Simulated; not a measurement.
**KNb3: from a guess to a relaxed structure**

The task: take a trial cell of KNb3 to zero force and stress.

Computed with an electronic-structure code (DFT PBE, scalar-relativistic, plane waves, PAW, unless a step's input says otherwise).

## Step 1: The starting structure

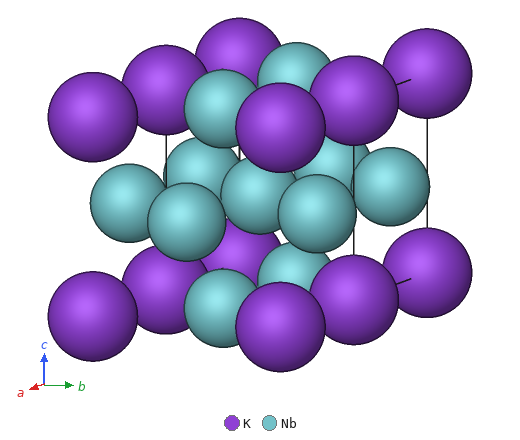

Start, viewed slightly off an axis; potassium purple, niobium teal. 2×1×1 cells are drawn. Atoms on the faces are drawn again on the opposite ones.

Structure file:

```xyz
4
Lattice="4.2595 0.0000 0.0000 0.0000 4.2595 0.0000 0.0000 0.0000 4.2595" Properties=species:S:1:pos:R:3 pbc="T T T"
K     0.0000    0.0000    0.0000
Nb    0.0000    2.1298    2.1298
Nb    2.1298    0.0000    2.1298
Nb    2.1298    2.1298    0.0000
```

The cell is invented: species swapped into a database cell of GdSn3 (Pm-3m, No. 221), with K on the Gd sites and Nb on the Sn sites. The dimensions are guesses.

## Step 2: Probe: one point on a coarse mesh

File input.yaml:

```yaml
crystal:
  lattice:
    - [4.25952989, 0.0, 0.0]
    - [0.0, 4.25952989, 0.0]
    - [0.0, 0.0, 4.25952989]
  atoms:
    - { symbol: K, position: [0.0, 0.0, 0.0] }
    - { symbol: Nb, position: [0.0, 0.5, 0.5] }
    - { symbol: Nb, position: [0.5, 0.0, 0.5] }
    - { symbol: Nb, position: [0.5, 0.5, 0.0] }
basis:
  ecutwfc: 420
kpoints:
  mp_grid: { grid: [4, 4, 4] }
hamiltonian:
  xc: pbe
scf:
  occupations: { method: gaussian, width: 0.1 }
  lower_state_search: "off"
output:
  forces: true
  stress: true
  eigenvalues: true
```

On the command line:

```console
$ dft run input.yaml --threads 1 --pin off --max-ram 2048MiB --backend cpu --events-out ev --progress --plain --runs-dir out
```

Output, shortened:

```text
Warning: RAYON_NUM_THREADS=1 ignored (pool sized by the plan → 1); use --threads N
[...]
Pseudopotentials: kind: paw
Pseudopotential: K, paw, valence charge 9, recommended cutoff 420 eV (normal), K.paw
Pseudopotential: Nb, paw, valence charge 13, recommended cutoff 420 eV (normal), Nb.paw
Functional definition: PBE
[...]
Crystal: 4 atoms, lattice volume = 77.283 Å³
Basis set: ecut = 420 eV, 1503 PW (Γ), exchange–correlation on 60×60×60 points (8 copies of the dense FFT grid, shifted against one another)
Bands: 29, of which v1, the nominal top of the filled ones, is band 24 counted from 1 (23 counted from 0)
Symmetry: 48 space group operations
Space group: Pm-3m (ITA 221), of the structure as read, at distance tolerance 4.3e-5 Å
k-points: 10 of 64
[...]
SCF iter   1: F=—  HF=-15188.481166 eV  |F-HF|=—  |Δ(HF+E_count)|=         —  Δρ=7.31e-3  dr2=4.32e-2  ethr=1.77e-3  ⟨swp⟩=5.1  Hψ=1163  notcnv=0
[...]
SCF iter   6: F=-15188.467114 eV  HF=-15188.467114 eV  |F-HF|=1.28e-9  |Δ(HF+E_count)|=   3.34e-8  Δρ=5.76e-6  dr2=2.04e-8  ethr=2.08e-10  ⟨swp⟩=5.9  Hψ=1063  notcnv=0
[...]
SCF converged after 6 iterations
Free energy (F): -15188.467114 eV
[...]
E sigma→0 (E₀):  -15188.456946 eV
Entropy (-TS):   -0.020336 eV (-5.084 meV/atom)
Fermi energy:    15.370662 eV
[...]
--- Forces (eV/Å), atoms counted from 1 ---
  atom   1  K     -0.00000000    -0.00000000    -0.00000000
  atom   2  Nb     0.00000000    -0.00000000    -0.00000000
  atom   3  Nb     0.00000000    -0.00000000     0.00000000
  atom   4  Nb    -0.00000000     0.00000000     0.00000000
[...]
--- Stress (GPa, compression-positive) ---
        8.078300       0.000000       0.000000
        0.000000       8.078300       0.000000
        0.000000       0.000000       8.078300
  P = ⅓ Tr σ = 8.0783 GPa (80.783 kbar)
--- Band table (eV; the first three rows and the last of 10) ---
[...]
```

It took 1.7 s on 1 thread of Arm Neoverse V1, shared host; peak memory 0.3 GiB.

The probe gives pressure 8.1 GPa, largest force 0.00 eV/Å, gap on this mesh none (metal). A cheap, loose relaxation comes first.

## Step 3: Rough relaxation on the coarse mesh

Edit input.yaml of step 2 so:

```diff
@@ -23 +23,6 @@
   eigenvalues: true
+relax:
+  adjacent_minimum: "off"
+  f_tol: 0.04
+  max_steps: 70
+  cell: { stress_tol: 0.4 }
```

On the command line:

```console
$ dft run input.yaml --threads 1 --pin off --max-ram 2048MiB --backend cpu --events-out ev --progress --plain --runs-dir out
```

Output:

```text
Warning: RAYON_NUM_THREADS=1 ignored (pool sized by the plan → 1); use --threads N
Engine: dft, aarch64-unknown-linux-gnu
[... 4 set-up lines as earlier in the session ...]
  parameter kappa = 0.804
  parameter beta = 0.06672455060314922
  exchange = pbe_x(kappa = kappa, mu = beta*pi^2/3)
  correlation = pbe_c(beta = beta)
Crystal: 4 atoms, lattice volume = 77.283 Å³
Basis set: ecut = 420 eV, 1503 PW (Γ), exchange–correlation on 60×60×60 points (8 copies of the dense FFT grid, shifted against one another)
Bands: 29, of which v1, the nominal top of the filled ones, is band 24 counted from 1 (23 counted from 0)
[... 2 set-up lines as earlier in the session ...]
k-points: 10 of 64
Non-local potential: K, projectors of the file, l = 0: 3, l = 1: 2, l = 2: 2
Non-local potential: Nb, projectors of the file, l = 0: 3, l = 1: 2, l = 2: 2, l = 3: 1
PAW form: soft (Blöchl's): semilocal exchange-correlation on the pseudo side does not see the compensation charge
PAW one-centre angular grid: K, 110 points (default); XC on 64 Gauss nodes
PAW one-centre angular grid: Nb, 590 points (default); XC on 64 Gauss nodes
Initial density: superposition of atomic densities (neutral atoms: chi_scale 0, normalization atom), corrected by the library's trained network
Initial wavefunctions: pseudopotential atomic-orbital guess
Functional: x = pbe(κ = 0.804, μ = 0.2195149727645171), c = pbe(β = 0.06672455060314922)
SCF iter   1: F=—  HF=-15188.481166 eV  |F-HF|=—  |Δ(HF+E_count)|=         —  Δρ=7.31e-3  dr2=4.32e-2  ethr=1.77e-3  ⟨swp⟩=5.1  Hψ=1163  notcnv=0
preconditioner: auto → Kerker (q_TF=auto, 2.520 Å⁻¹)  [metal: Δε(μ)=0.065 eV  Ē_g=6.114 eV  σ=0.100 eV  W_gap=0.35  n_scr=18 (ndim 8)  ℏωp=19.8 eV  f_vac=0.000  D(μ)=4.20/eV (n_scr^D=32)]
SCF iter   2: F=—  HF=-15188.470873 eV  |F-HF|=—  |Δ(HF+E_count)|=   1.03e-2  Δρ=3.77e-3  dr2=1.38e-2  ethr=9.00e-5  ⟨swp⟩=1.0  Hψ=370  notcnv=0
SCF iter   3: F=—  HF=-15188.467224 eV  |F-HF|=—  |Δ(HF+E_count)|=   3.65e-3  Δρ=6.08e-4  dr2=4.65e-4  ethr=2.89e-5  ⟨swp⟩=2.3  Hψ=419  notcnv=0
SCF iter   4: F=—  HF=-15188.467107 eV  |F-HF|=—  |Δ(HF+E_count)|=   1.16e-4  Δρ=1.20e-4  dr2=1.87e-5  ethr=9.69e-7  ⟨swp⟩=2.0  Hψ=360  notcnv=0
SCF iter   5: F=—  HF=-15188.467114 eV  |F-HF|=—  |Δ(HF+E_count)|=   6.89e-6  Δρ=3.03e-5  dr2=6.43e-7  ethr=3.90e-8  ⟨swp⟩=2.1  Hψ=372  notcnv=0
SCF iter   6: F=-15188.467114 eV  HF=-15188.467114 eV  |F-HF|=1.28e-9  |Δ(HF+E_count)|=   3.34e-8  Δρ=5.76e-6  dr2=2.04e-8  ethr=2.08e-10  ⟨swp⟩=5.9  Hψ=1063  notcnv=0
SCF 1 converged in 6 iterations: F = -15188.467114 eV  dr2 = 2.04e-8
relax step   1: F+E_penalty+E_count = -15188.46711424 eV  Δ(F+E_penalty+E_count) = +0.000e0 eV  max|allowed force component| = 3.195e-29 eV/Å  Δτ_max = 0.0000 Å  P = +8.078 GPa  Ω = 77.283 Å³  (6 SCF iters, dr2 threshold 1.00e-7 eV, accepted)
Crystal: 4 atoms, lattice volume = 89.146 Å³
Basis set: ecut = 420 eV, 1743 PW (Γ), exchange–correlation on 60×60×60 points (8 copies of the dense FFT grid, shifted against one another)
Initial density: handed on by an earlier stage of this run
Initial wavefunctions: those handed on with the density
iter 1 solved again at ethr=3.66e-5 eV; its pass at ethr=3.10e-3 eV (dr2=1.76e-2 eV) is discarded
SCF iter   1: F=—  HF=-15188.517013 eV  |F-HF|=—  |Δ(HF+E_count)|=         —  Δρ=5.20e-3  dr2=1.76e-2  ethr=3.66e-5  ⟨swp⟩=1.3  Hψ=1463  notcnv=0
preconditioner: auto → Resta (q_TF=auto, 2.461 Å⁻¹)  ε∞=11.5  [insulator: Δε(μ)=0.139 eV  Ē_g=5.687 eV  σ=0.100 eV  W_gap=0.54  n_scr=26 (ndim 8)  ℏωp=18.4 eV  f_vac=0.000  D(μ)=6.33/eV (n_scr^D=80)  ε∞_Penn≈11.5]
SCF iter   2: F=—  HF=-15188.518198 eV  |F-HF|=—  |Δ(HF+E_count)|=   1.19e-3  Δρ=3.21e-3  dr2=7.00e-3  ethr=3.66e-5  ⟨swp⟩=1.0  Hψ=290  notcnv=0
SCF iter   3: F=—  HF=-15188.519054 eV  |F-HF|=—  |Δ(HF+E_count)|=   8.56e-4  Δρ=3.42e-4  dr2=9.79e-5  ethr=1.46e-5  ⟨swp⟩=2.6  Hψ=439  notcnv=0
SCF iter   4: F=—  HF=-15188.519144 eV  |F-HF|=—  |Δ(HF+E_count)|=   9.03e-5  Δρ=7.08e-5  dr2=3.82e-6  ethr=2.04e-7  ⟨swp⟩=2.6  Hψ=454  notcnv=0
iter 5 did not close the SCF: its close was put off for the readings that it lacked (scf_convergence_deferred on its scf_iter line)
SCF iter   5: F=-15188.519144 eV  HF=-15188.519145 eV  |F-HF|=6.96e-8  |Δ(HF+E_count)|=   3.10e-7  Δρ=1.37e-5  dr2=2.03e-7  ethr=7.96e-9  ⟨swp⟩=2.4  Hψ=464  notcnv=0
SCF iter   6: F=-15188.519144 eV  HF=-15188.519144 eV  |F-HF|=5.22e-9  |Δ(HF+E_count)|=   8.55e-9  Δρ=3.74e-6  dr2=1.17e-8  ethr=4.22e-10  ⟨swp⟩=2.1  Hψ=982  notcnv=0
SCF 2 converged in 6 iterations: F = -15188.519144 eV  dr2 = 1.17e-8
relax step   2: F+E_penalty+E_count = -15188.51914449 eV  Δ(F+E_penalty+E_count) = -5.203e-2 eV  max|allowed force component| = 9.762e-30 eV/Å  Δτ_max = 0.0000 Å  P = -5.019 GPa  Ω = 89.146 Å³  energy of the carried Pulay correction = -1.396e-3 eV  (6 SCF iters, dr2 threshold 4.00e-7 eV, accepted)
Crystal: 4 atoms, lattice volume = 84.194 Å³
Basis set: ecut = 420 eV, 1647 PW (Γ), exchange–correlation on 60×60×60 points (8 copies of the dense FFT grid, shifted against one another)
iter 1 solved again at ethr=5.06e-6 eV; its pass at ethr=3.10e-3 eV (dr2=2.43e-3 eV) is discarded
SCF iter   1: F=—  HF=-15188.611125 eV  |F-HF|=—  |Δ(HF+E_count)|=         —  Δρ=2.15e-3  dr2=2.39e-3  ethr=5.06e-6  ⟨swp⟩=2.5  Hψ=1645  notcnv=0
preconditioner: auto → Kerker (q_TF=auto, 2.484 Å⁻¹)  [metal: Δε(μ)=0.043 eV  Ē_g=5.843 eV  σ=0.100 eV  W_gap=0.23  n_scr=26 (ndim 8)  ℏωp=19.0 eV  f_vac=0.000  D(μ)=5.04/eV (n_scr^D=56)]
SCF iter   2: F=—  HF=-15188.611262 eV  |F-HF|=—  |Δ(HF+E_count)|=   1.38e-4  Δρ=1.33e-3  dr2=9.70e-4  ethr=4.98e-6  ⟨swp⟩=1.0  Hψ=290  notcnv=0
SCF iter   3: F=—  HF=-15188.611389 eV  |F-HF|=—  |Δ(HF+E_count)|=   1.27e-4  Δρ=1.42e-4  dr2=1.64e-5  ethr=2.02e-6  ⟨swp⟩=2.7  Hψ=509  notcnv=0
SCF iter   4: F=—  HF=-15188.611436 eV  |F-HF|=—  |Δ(HF+E_count)|=   4.73e-5  Δρ=2.86e-5  dr2=9.74e-7  ethr=3.42e-8  ⟨swp⟩=2.5  Hψ=424  notcnv=0
iter 5 did not close the SCF: its close was put off for the readings that it lacked (scf_convergence_deferred on its scf_iter line)
SCF iter   5: F=-15188.611436 eV  HF=-15188.611436 eV  |F-HF|=4.13e-8  |Δ(HF+E_count)|=   1.70e-7  Δρ=7.34e-6  dr2=7.48e-8  ethr=2.03e-9  ⟨swp⟩=2.0  Hψ=368  notcnv=0
SCF iter   6: F=-15188.611436 eV  HF=-15188.611436 eV  |F-HF|=5.04e-10  |Δ(HF+E_count)|=   1.14e-8  Δρ=1.80e-6  dr2=2.37e-9  ethr=1.56e-10  ⟨swp⟩=1.9  Hψ=871  notcnv=0
SCF 3 converged in 6 iterations: F = -15188.611436 eV  dr2 = 2.37e-9
relax step   3: F+E_penalty+E_count = -15188.61143613 eV  Δ(F+E_penalty+E_count) = -9.229e-2 eV  max|allowed force component| = 3.261e-29 eV/Å  Δτ_max = 0.0000 Å  P = -0.702 GPa  Ω = 84.194 Å³  energy of the carried Pulay correction = -8.380e-4 eV  (6 SCF iters, dr2 threshold 4.00e-7 eV, accepted)
Crystal: 4 atoms, lattice volume = 83.440 Å³
iter 1 solved again at ethr=1.20e-7 eV; its pass at ethr=3.10e-3 eV (dr2=5.75e-5 eV) is discarded
SCF iter   1: F=—  HF=-15188.612960 eV  |F-HF|=—  |Δ(HF+E_count)|=         —  Δρ=3.33e-4  dr2=6.17e-5  ethr=1.20e-7  ⟨swp⟩=2.6  Hψ=1440  notcnv=0
preconditioner: auto → Kerker (q_TF=auto, 2.488 Å⁻¹)  [metal: Δε(μ)=0.042 eV  Ē_g=5.872 eV  σ=0.100 eV  W_gap=0.23  n_scr=18 (ndim 8)  ℏωp=19.1 eV  f_vac=0.000  D(μ)=4.85/eV (n_scr^D=56)]
SCF iter   2: F=—  HF=-15188.613006 eV  |F-HF|=—  |Δ(HF+E_count)|=   4.63e-5  Δρ=2.08e-4  dr2=2.60e-5  ethr=1.20e-7  ⟨swp⟩=1.0  Hψ=290  notcnv=0
SCF iter   3: F=—  HF=-15188.613009 eV  |F-HF|=—  |Δ(HF+E_count)|=   2.73e-6  Δρ=2.46e-5  dr2=5.86e-7  ethr=5.42e-8  ⟨swp⟩=2.1  Hψ=390  notcnv=0
iter 4 did not close the SCF: its close was put off for the readings that it lacked (scf_convergence_deferred on its scf_iter line)
SCF iter   4: F=-15188.613009 eV  HF=-15188.613009 eV  |F-HF|=1.69e-8  |Δ(HF+E_count)|=   2.43e-8  Δρ=5.11e-6  dr2=3.29e-8  ethr=1.22e-9  ⟨swp⟩=2.1  Hψ=380  notcnv=0
iter 5 did not close the SCF: its close was put off for the readings that it lacked (scf_convergence_deferred on its scf_iter line)
SCF iter   5: F=-15188.613009 eV  HF=-15188.613009 eV  |F-HF|=1.06e-9  |Δ(HF+E_count)|=   4.23e-9  Δρ=1.29e-6  dr2=2.17e-9  ethr=6.85e-11  ⟨swp⟩=2.0  Hψ=374  notcnv=0
SCF iter   6: F=-15188.613009 eV  HF=-15188.613009 eV  |F-HF|=5.46e-12  |Δ(HF+E_count)|=  1.98e-10  Δρ=2.20e-7  dr2=2.38e-11  ethr=4.53e-12  ⟨swp⟩=1.0  Hψ=725  notcnv=0
SCF 4 converged in 6 iterations: F = -15188.613009 eV  dr2 = 2.38e-11
relax step   4: F+E_penalty+E_count = -15188.61300864 eV  Δ(F+E_penalty+E_count) = -1.573e-3 eV  max|allowed force component| = 6.377e-30 eV/Å  Δτ_max = 0.0000 Å  P = +0.077 GPa  Ω = 83.440 Å³  energy of the carried Pulay correction = -7.501e-4 eV  (6 SCF iters, dr2 threshold 4.00e-7 eV, accepted)
Initial wavefunctions: pseudopotential atomic-orbital guess (no wavefunctions were taken with the density)
iter 1 solved again at ethr=1.19e-8 eV; its pass at ethr=3.10e-3 eV (dr2=5.69e-6 eV) is discarded
SCF iter   1: F=—  HF=-15188.613672 eV  |F-HF|=—  |Δ(HF+E_count)|=         —  Δρ=1.16e-4  dr2=1.10e-6  ethr=1.19e-8  ⟨swp⟩=3.5  Hψ=2056  notcnv=0
preconditioner: auto → Kerker (q_TF=auto, 2.488 Å⁻¹)  [metal: Δε(μ)=0.042 eV  Ē_g=5.874 eV  σ=0.100 eV  W_gap=0.23  n_scr=18 (ndim 8)  ℏωp=19.1 eV  f_vac=0.000  D(μ)=4.84/eV (n_scr^D=56)]
SCF iter   2: F=—  HF=-15188.613726 eV  |F-HF|=—  |Δ(HF+E_count)|=   5.43e-5  Δρ=6.02e-5  dr2=2.87e-7  ethr=2.30e-9  ⟨swp⟩=2.0  Hψ=504  notcnv=0
iter 3 did not close the SCF: its close was put off for the readings that it lacked (scf_convergence_deferred on its scf_iter line)
SCF iter   3: F=-15188.613730 eV  HF=-15188.613730 eV  |F-HF|=1.06e-9  |Δ(HF+E_count)|=   3.50e-6  Δρ=2.34e-6  dr2=1.03e-9  ethr=5.97e-10  ⟨swp⟩=2.0  Hψ=469  notcnv=0
iter 4 did not close the SCF: its close was put off for the readings that it lacked (scf_convergence_deferred on its scf_iter line)
SCF iter   4: F=-15188.613730 eV  HF=-15188.613730 eV  |F-HF|=5.46e-12  |Δ(HF+E_count)|=   1.81e-9  Δρ=3.72e-7  dr2=6.85e-11  ethr=2.15e-12  ⟨swp⟩=2.5  Hψ=446  notcnv=0
iter 5 did not close the SCF: its close was put off for the readings that it lacked (scf_convergence_deferred on its scf_iter line)
SCF iter   5: F=-15188.613730 eV  HF=-15188.613730 eV  |F-HF|=1.82e-12  |Δ(HF+E_count)|=  3.64e-12  Δρ=7.23e-8  dr2=3.64e-12  ethr=1.00e-12  ⟨swp⟩=1.0  Hψ=290  notcnv=0
iter 6 did not close the SCF: its close was put off for the readings that it lacked (scf_convergence_deferred on its scf_iter line)
SCF iter   6: F=-15188.613730 eV  HF=-15188.613730 eV  |F-HF|=7.28e-12  |Δ(HF+E_count)|=  3.64e-12  Δρ=1.38e-8  dr2=3.71e-13  ethr=1.00e-12  ⟨swp⟩=1.0  Hψ=290  notcnv=0
SCF iter   7: F=-15188.613730 eV  HF=-15188.613730 eV  |F-HF|=1.82e-12  |Δ(HF+E_count)|=  1.82e-12  Δρ=4.12e-9  dr2=2.89e-14  ethr=1.00e-12  ⟨swp⟩=1.0  Hψ=620  notcnv=0
SCF 5 converged in 7 iterations: F = -15188.613730 eV  dr2 = 2.89e-14
relax step   5: F+E_penalty+E_count = -15188.61372977 eV  Δ(F+E_penalty+E_count) = -7.211e-4 eV  max|allowed force component| = 7.428e-30 eV/Å  Δτ_max = 0.0000 Å  P = +0.077 GPa  Ω = 83.440 Å³  stress off target by 7.66e-2 GPa  SCF on the basis re-selected at this cell (its energy is not comparable with the rows above)  (7 SCF iters)
basis re-selected at this cell: Δ(F+E_penalty+E_count) = -7.211e-4 eV, ΔP = -0.001 GPa vs the last step (what re-selecting the basis moved, of the pressure what is left beyond the Pulay correction that the steps carried, after the strain that the cell walked since its last selection, with what the two solves' SCF thresholds leave and, on support functions, any second-order correction that the steps lacked; it is no measure of the basis error at this ecutwfc). This SCF's stress stands 7.66e-2 GPa from its target on what of the cell is left free (relax.cell.stress_tol is 4.00e-1 GPa) and its largest allowed force component is 7.43e-30 eV/Å (relax.f_tol is 4.00e-2 eV/Å): within both
SCF converged after 7 iterations
Free energy (F): -15188.613730 eV
Harris-Foulkes:  -15188.613730 eV  (|F-HF|=1.82e-12)
Internal energy: -15188.589504 eV  (E = F + TS)
E sigma→0 (E₀):  -15188.601617 eV
Entropy (-TS):   -0.024225 eV (-6.056 meV/atom)
Fermi energy:    13.994630 eV
--- Per-component energies (eV) ---
  E_band       = -381.695311
  E_kinetic    = 1433.775281
  E_local      = -2844.756595  (includes V_loc(G=0)·N_el)
  E_nonlocal   = 377.499997
  E_hartree    = 901.737845
  E_xc         = -657.838519
  E_vxc        = -798.591755  (∫ρ·V_xc dr)
  E_paw        = -10003.189744  (= ΣΔE_a)
  E_vpaw       = -353.097946  (= ΣTr[D̂ρ^β])
  E_aug_tail   = 0.000017  (compensation charges beyond the density's cutoff)
  E_ewald      = -4395.817786
  E_smearing   = -0.024225  (= −TS)
  E_closure    = -0.000000  (closes the sum)
  Σ components = -15188.613730   (vs F -15188.613730, Δ=0.00e0)
--- Forces (eV/Å), atoms counted from 1 ---
  atom   1  K     -0.00000000     0.00000000    -0.00000000
  atom   2  Nb    -0.00000000     0.00000000     0.00000000
  atom   3  Nb     0.00000000     0.00000000     0.00000000
  atom   4  Nb     0.00000000     0.00000000     0.00000000
  max |Σ_I F_I| component: 8.94e-30 eV/Å
--- Stress (GPa, compression-positive) ---
        0.076633       0.000000      -0.000000
        0.000000       0.076633      -0.000000
       -0.000000      -0.000000       0.076633
  P = ⅓ Tr σ = 0.0766 GPa (0.766 kbar)
--- Band table (eV; the first three rows and the last of 10) ---
  k-point 0: bands = ["-40.9379", "-40.8125", "-40.8125", "-17.2222", "-17.2222", "-17.2222", "-16.9064", "-16.9064", "-16.9064", "-16.6361", "-16.6361", "-16.6361", "-15.9563", "0.3593", "0.3593", "0.3593", "8.8056", "10.9275", "11.1713", "11.1713", "11.6358", "11.6358", "11.6358", "14.9775", "14.9775", "14.9775", "16.8341", "16.8341", "17.8013"]
  k-point 1: bands = ["-40.9219", "-40.8284", "-40.8123", "-17.1764", "-17.1764", "-17.1722", "-16.9237", "-16.9237", "-16.9122", "-16.7384", "-16.6671", "-16.6671", "-15.9093", "0.2396", "0.3351", "0.3351", "9.4992", "11.3678", "11.5478", "11.7566", "11.8849", "12.1385", "12.1385", "14.4847", "15.0698", "15.0698", "15.9577", "15.9577", "16.0709"]
  k-point 2: bands = ["-40.8960", "-40.8543", "-40.8121", "-17.1115", "-17.1115", "-17.0884", "-16.9595", "-16.9595", "-16.9179", "-16.8680", "-16.6985", "-16.6985", "-15.8689", "0.1257", "0.3112", "0.3112", "10.6303", "11.6494", "12.0600", "12.2477", "12.6675", "13.3859", "13.3859", "13.6993", "13.6993", "13.8982", "14.7432", "14.9995", "15.5490"]
  k-point 9: bands = ["-40.8535", "-40.8535", "-40.8535", "-17.3499", "-17.2170", "-17.2170", "-17.2170", "-16.7136", "-16.7136", "-16.7136", "-16.6136", "-16.6136", "-15.9441", "0.2811", "0.2811", "0.2811", "10.9964", "10.9964", "10.9964", "11.7413", "13.7751", "13.7751", "13.7751", "14.8872", "14.8872", "14.8872", "14.9977", "15.6136", "15.6136"]
--- Relaxed structure (4 steps of the walk, 4 accepted, 1 SCFs on fresh bases) ---
  F+E_penalty+E_count = -15188.61372977 eV   max|allowed force component| = 7.428e-30 eV/Å   (the final SCF, on the basis selected at the relaxed cell)
  cell:  # Å, volume = 83.4398 Å³
    - [4.369762498996044, 3.972230510298674e-34, -1.283953296258157e-34]
    - [3.972230510298674e-34, 4.369762498996044, 0.0]
    - [2.567906592516314e-34, 1.6049416203226964e-34, 4.369762498996044]
  atoms:
    - { symbol: K, position: [8.666134108850509e-35, -1.719097255290023e-35, -1.4129566481848095e-36] }
    - { symbol: Nb, position: [-2.8259132963684087e-35, 0.5, 0.5] }
    - { symbol: Nb, position: [0.5, 2.0487871398625882e-35, 0.5] }
    - { symbol: Nb, position: [0.5, 0.5, -3.296898845758844e-36] }
```

Run time: 7.8 s. Hardware: 1 thread of Arm Neoverse V1, shared host; peak memory 0.33 GiB.

Relaxation path:

```
step  E - E(step 1) (eV/cell)  largest force component (eV/Å)  pressure (GPa)  volume (Å³)
   1                   0.0000                          0.0000            8.08        77.28
   2                  -0.0520                          0.0000           -5.02        89.15
   3                  -0.1443                          0.0000           -0.70        84.19
   4                  -0.1459                          0.0000            0.08        83.44
   5                  -0.1466                          0.0000            0.08        83.44
```

Step 1 is the start. Step 5 repeats the geometry before it on a plane-wave basis chosen anew for that cell, so its energy need not be comparable with the rows above.

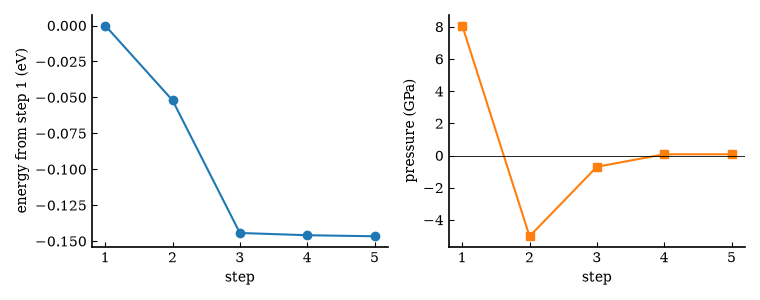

Energy and pressure along the relaxation.

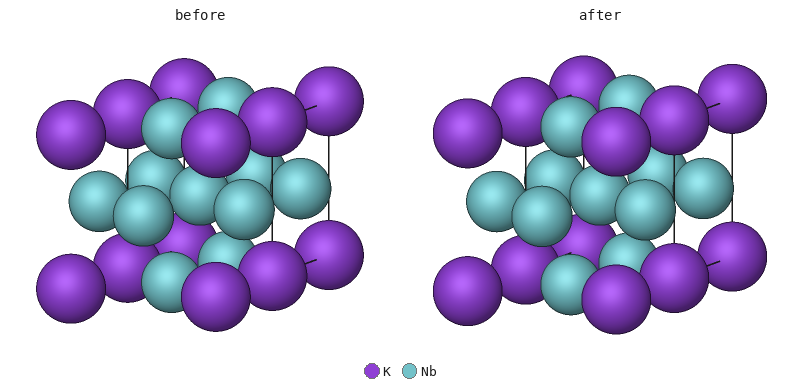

The structure before (left) and after (right) the relaxation, drawn at the same scale.

|  | before | after | change |
| --- | --- | --- | --- |
| a (Å) | 4.260 | 4.370 | +2.6 % |
| b (Å) | 4.260 | 4.370 | +2.6 % |
| c (Å) | 4.260 | 4.370 | +2.6 % |
| volume (Å³/atom) | 19.32 | 20.86 | +8.0 % |
| shortest distance (Å) | 3.012 | 3.090 | +2.6 % |
| space group (0.01 Å) | Pm-3m | Pm-3m | same |

The run keeps the 48 symmetry operations of the start, so it could not have lowered the symmetry.

(Part 1 of 2 ends here.)
